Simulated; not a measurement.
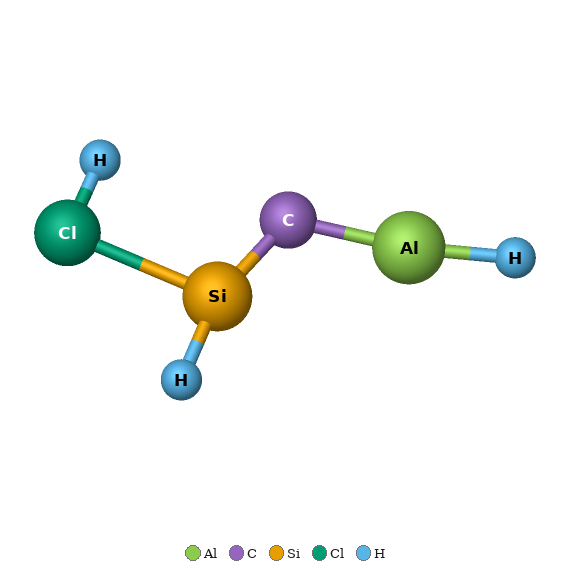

The species has charge +1 and is a spin singlet. The computed structure is the end point of a PBE0-D4/def2-TZVP optimisation. No frequency run is at hand to confirm it as a minimum. Method: RKS PBE0-D4/def2-TZVPP.

What does the calculation give?

The species is CH3AlClSi(+).
- HOMO energy (Kohn–Sham orbital): −11.72 eV
- LUMO energy (Kohn–Sham orbital): −6.46 eV
- HOMO–LUMO gap: 5.26 eV
- dispersion correction: −14.4 kJ/mol

The PBE0-D4/def2-TZVPP run behind this (7 atoms in its input) took 4.6 s of wall time on 2 threads of Arm Neoverse V1. The host was shared, so the time is rough. The program was a development build.
